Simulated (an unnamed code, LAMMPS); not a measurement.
# Molecular dynamics of glassy 75Sc2O3-25SiO2 (mol %) (72 atoms), part 2 of 3

How do the atoms of glassy 75Sc2O3-25SiO2 (mol %) (72 atoms) move, and what local order do they keep?

unnamed code; Kohn-Sham DFT, PBE, PAW (set soft_2), plane waves.

The cell: 24 Sc, 4 Si and 44 O. The quench rate of 5 K/ps is orders of magnitude faster than experiment. The network of bonds at the start is that of the classical potential that made the cell. The Brillouin zone is sampled at Γ only, in a cell whose shortest periodic width is 10 Å.

So far: Starting point; How the cell was made; Dynamics started at 900 K.

**3. Dynamics started at 900 K (continued)**

The trajectory, sampled:

| time (fs) | T (K) | potential (meV/atom) | conserved (meV/atom) |
| --- | --- | --- | --- |
| 0.0 | 900 | 0.0 | 0.00 |
| 13.0 | 659 | 30.7 | 0.01 |
| 27.0 | 632 | 34.1 | 0.00 |
| 40.0 | 725 | 22.3 | 0.00 |
| 53.0 | 651 | 31.7 | 0.03 |
| 67.0 | 652 | 31.6 | 0.00 |
| 80.0 | 590 | 39.5 | 0.04 |
| 93.0 | 782 | 15.0 | 0.00 |
| 107.0 | 742 | 20.2 | 0.00 |
| 120.0 | 656 | 31.1 | 0.02 |
| 133.0 | 669 | 29.5 | 0.02 |
| 147.0 | 711 | 24.1 | 0.00 |
| 160.0 | 705 | 24.8 | 0.01 |
| 173.0 | 633 | 34.0 | 0.01 |
| 187.0 | 718 | 23.2 | -0.02 |
| 200.0 | 730 | 21.8 | 0.02 |

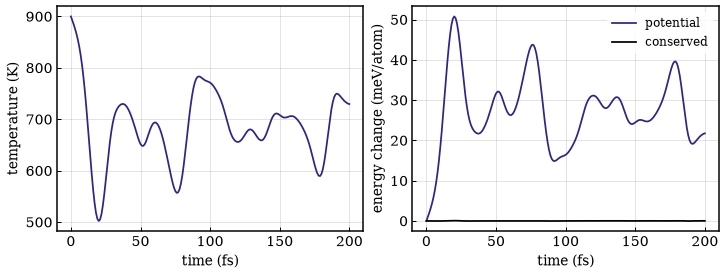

Temperature and energies against time.

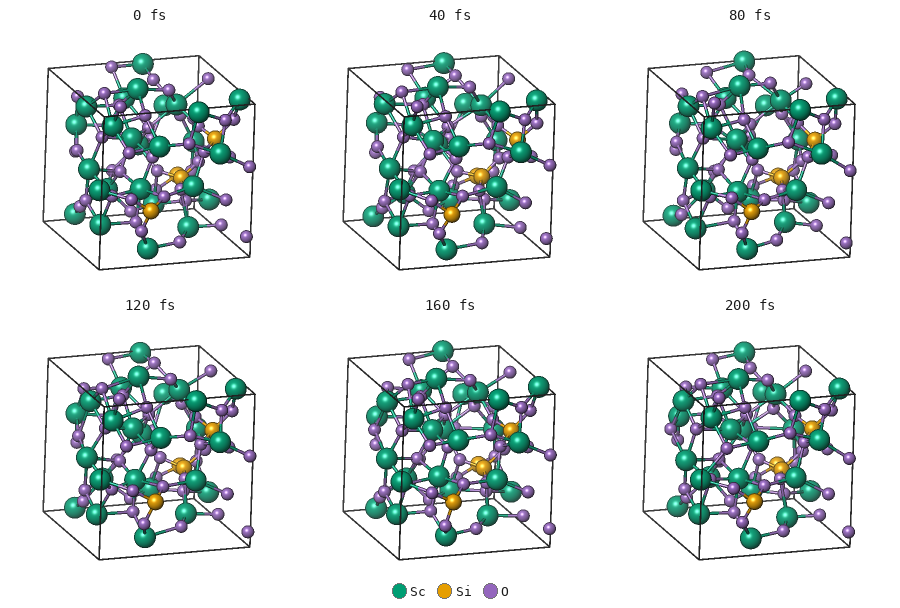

6 frames of the run. Bonds to atoms that aren't drawn are left out.

Mean square displacement from the first frame to the last: Sc 0.052 Å², Si 0.040 Å², O 0.090 Å².

The mean square displacement by time lag:

| time lag (fs) | O (Å²) | Sc (Å²) | Si (Å²) |
| --- | --- | --- | --- |
| 1.0 | 1.0e-4 | 3.9e-5 | 7.1e-5 |
| 5.0 | 0.00252 | 9.6e-4 | 0.00173 |
| 13.0 | 0.0151 | 0.00620 | 0.00942 |
| 17.0 | 0.0236 | 0.0103 | 0.0135 |
| 25.0 | 0.0408 | 0.0204 | 0.0189 |
| 29.0 | 0.0485 | 0.0261 | 0.0200 |
| 34.0 | 0.0569 | 0.0334 | 0.0209 |
| 42.0 | 0.0677 | 0.0447 | 0.0232 |
| 46.0 | 0.0720 | 0.0499 | 0.0251 |
| 54.0 | 0.0788 | 0.0589 | 0.0289 |
| 58.0 | 0.0813 | 0.0626 | 0.0301 |
| 67.0 | 0.0855 | 0.0694 | 0.0311 |
| 71.0 | 0.0872 | 0.0717 | 0.0318 |
| 75.0 | 0.0889 | 0.0736 | 0.0333 |
| 83.0 | 0.0926 | 0.0766 | 0.0388 |
| 87.0 | 0.0944 | 0.0779 | 0.0423 |
| 95.0 | 0.0972 | 0.0800 | 0.0483 |
| 100.0 | 0.0985 | 0.0812 | 0.0504 |

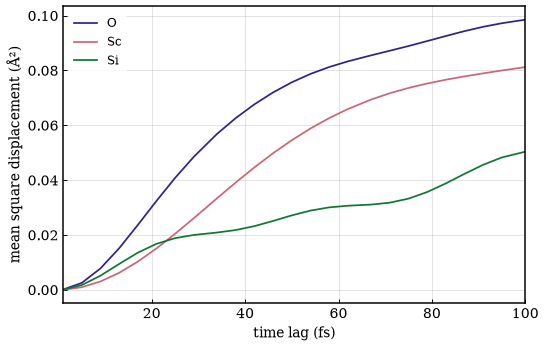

Mean square displacement, plotted against time lag.

Over the second half of 200 fs the temperature averages 689 K with swings of 42 K r.m.s. The conserved energy stays within 0.10 meV/atom, peak to peak. From first frame to last O has the largest mean square displacement, 0.090 Å² at the end; the farthest move is 0.93 Å. The mean temperature of 689 K lies well off the 900 K of the input: without a thermostat, part of the starting kinetic energy flows into potential energy (about half from a start near a minimum). The count of bonds goes from 150 in the first frame to 157 in the last, by one set of cutoffs: 2 pairs passed out of them and 9 came within. The run spans 0.20 ps, too short for its means to be equilibrium values.

**4. Distances and neighbours late in the run**

The g(r) is a mean over the second half; what follows it is taken at the last frame.

Density 3.41 g/cm³, 12.82 Å³ an atom.

Mean of 14 frames. Pair distribution functions g(r), in bins of 0.2 Å:

| r (Å) | total | O-O | O-Sc | O-Si | Sc-Sc | Sc-Si | Si-Si |
| --- | --- | --- | --- | --- | --- | --- | --- |
| 1.50 | 0.17 | 0.00 | 0.00 | 2.44 | 0.00 | 0.00 | 0.00 |
| 1.70 | 0.65 | 0.00 | 0.00 | 9.59 | 0.00 | 0.00 | 0.00 |
| 1.90 | 0.70 | 0.00 | 1.70 | 0.04 | 0.00 | 0.00 | 0.00 |
| 2.10 | 2.25 | 0.00 | 5.54 | 0.00 | 0.00 | 0.00 | 0.00 |
| 2.30 | 0.96 | 0.04 | 2.32 | 0.00 | 0.00 | 0.00 | 0.00 |
| 2.50 | 0.51 | 0.76 | 0.55 | 0.00 | 0.00 | 0.00 | 0.00 |
| 2.70 | 0.92 | 2.26 | 0.18 | 0.00 | 0.00 | 0.07 | 0.00 |
| 2.90 | 0.90 | 2.02 | 0.15 | 0.35 | 0.39 | 0.57 | 0.00 |
| 3.10 | 1.06 | 1.81 | 0.23 | 0.27 | 1.67 | 2.06 | 0.00 |
| 3.30 | 1.18 | 1.59 | 0.35 | 0.64 | 2.52 | 3.14 | 0.00 |
| 3.50 | 1.08 | 1.00 | 0.54 | 1.39 | 2.48 | 3.07 | 0.00 |
| 3.70 | 0.95 | 0.58 | 0.91 | 1.32 | 2.06 | 1.03 | 1.41 |
| 3.90 | 1.04 | 0.65 | 1.27 | 1.17 | 1.55 | 0.60 | 1.73 |
| 4.10 | 0.98 | 0.79 | 1.19 | 1.54 | 0.71 | 0.34 | 0.00 |
| 4.30 | 0.98 | 0.84 | 1.18 | 1.59 | 0.47 | 0.70 | 0.69 |
| 4.50 | 1.12 | 0.76 | 1.56 | 1.45 | 0.52 | 0.91 | 1.65 |
| 4.70 | 1.06 | 0.76 | 1.46 | 1.05 | 0.48 | 1.16 | 0.88 |

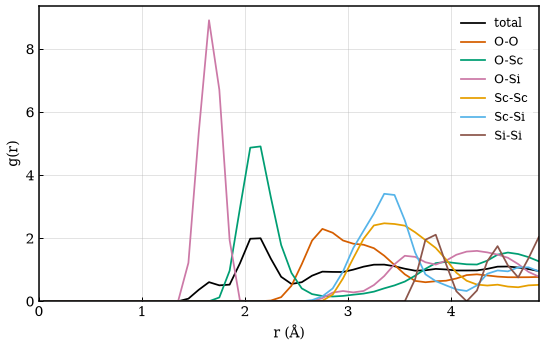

Pair distribution functions, lightly smoothed.

Bonds by pair of elements; cutoffs follow the first minimum of g(r), held within bounds set by covalent radii, and pairs that aren't listed don't count as bonded:

| pair A-B | cutoff (Å) | bonds | mean length (Å) | spread (Å) | shortest (Å) | B about A | A about B |
| --- | --- | --- | --- | --- | --- | --- | --- |
| O-Sc | 2.88 | 141 | 2.19 | 0.184 | 1.88 | 3.21 | 5.88 |
| O-Si | 2.16 | 16 | 1.68 | 0.064 | 1.55 | 0.364 | 4 |

How many atoms have how many bonded neighbours:

| element | mean | 2 | 3 | 4 | 5 | 6 | 7 |
| --- | --- | --- | --- | --- | --- | --- | --- |
| O | 3.57 | 1 | 19 | 22 | 2 | 0 | 0 |
| Sc | 5.88 | 0 | 0 | 0 | 6 | 15 | 3 |
| Si | 4 | 0 | 0 | 4 | 0 | 0 | 0 |

Bond angles, per cent of each kind in bins of 5°:

| angle (°) | O-Sc-O | Sc-O-Sc | Sc-O-Si | O-Si-O |
| --- | --- | --- | --- | --- |
| 55–60 | 0.6 | 0.0 | 0.0 | 0.0 |
| 60–65 | 0.9 | 0.0 | 0.0 | 0.0 |
| 65–70 | 3.2 | 0.0 | 0.0 | 0.0 |
| 70–75 | 7.5 | 0.6 | 0.0 | 0.0 |
| 75–80 | 10.1 | 1.7 | 0.0 | 0.0 |
| 80–85 | 11.2 | 1.7 | 0.0 | 0.0 |
| 85–90 | 8.1 | 5.7 | 2.9 | 0.0 |
| 90–95 | 8.3 | 16.6 | 11.4 | 4.2 |
| 95–100 | 8.3 | 15.4 | 0.0 | 16.7 |
| 100–105 | 5.5 | 10.9 | 2.9 | 12.5 |
| 105–110 | 4.9 | 8.0 | 8.6 | 20.8 |
| 110–115 | 5.5 | 8.6 | 14.3 | 16.7 |
| 115–120 | 2.6 | 4.6 | 8.6 | 20.8 |
| 120–125 | 0.9 | 4.6 | 11.4 | 4.2 |
| 125–130 | 1.7 | 3.4 | 8.6 | 4.2 |
| 130–135 | 2.3 | 5.7 | 5.7 | 0.0 |
| 135–140 | 1.4 | 5.1 | 11.4 | 0.0 |
| 140–145 | 3.7 | 2.3 | 0.0 | 0.0 |
| 145–150 | 1.4 | 1.7 | 8.6 | 0.0 |
| 150–155 | 1.1 | 1.7 | 2.9 | 0.0 |
| 155–160 | 3.5 | 0.6 | 0.0 | 0.0 |
| 160–165 | 3.5 | 0.0 | 0.0 | 0.0 |
| 165–170 | 2.0 | 1.1 | 0.0 | 0.0 |
| 170–175 | 1.4 | 0.0 | 2.9 | 0.0 |
| 175–180 | 0.6 | 0.0 | 0.0 | 0.0 |

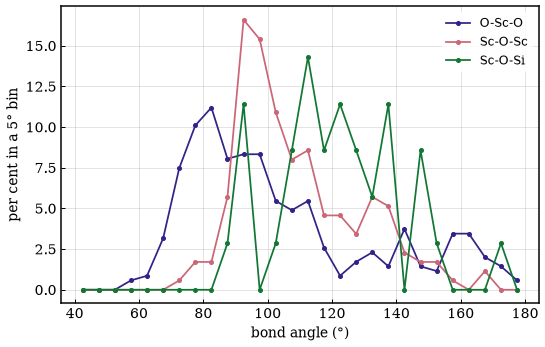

Distributions of the most common bond angles.

Bond angles (no mean is given where the spread exceeds 20°):

| angle | count | mean (°) | spread (°) |
| --- | --- | --- | --- |
| O-Sc-O | 348 | - | - |
| Sc-O-Sc | 175 | 109 | 19.2 |
| Sc-O-Si | 35 | 121 | 19.3 |
| O-Si-O | 24 | 109 | 8.7 |

Bond length by coordination (bonds to H left out):

| element | coordination | atoms | mean bond length (Å) |
| --- | --- | --- | --- |
| O | 2 | 1 | 1.78 |
| O | 3 | 19 | 2.04 |
| O | 4 | 22 | 2.19 |
| O | 5 | 2 | 2.32 |
| Sc | 5 | 6 | 2.14 |
| Sc | 6 | 15 | 2.19 |
| Sc | 7 | 3 | 2.24 |

For some of the pairs, g(r) has its first main peak near 2.8 Å (O-O), 2.1 Å (O-Sc), 1.7 Å (O-Si) and 3.3 Å (Sc-Si). With the cutoffs above, 50 % of O atoms have 4, 62 % of Sc atoms have 6 and all Si atoms have 4 bonded neighbours.

The run (unnamed code, dynamics of 200 steps, PBE, Sc6SiO11, 72 atoms, k-mesh 1×1×1, cutoff 420 eV) took 16 min on 4 threads of Arm Neoverse V2, shared host.

[end of part 2 of 3]

[Hosts, paths, dates, database ids (printed as entryN), source tags and the programs' standing remarks are cut or masked in the printed files.]
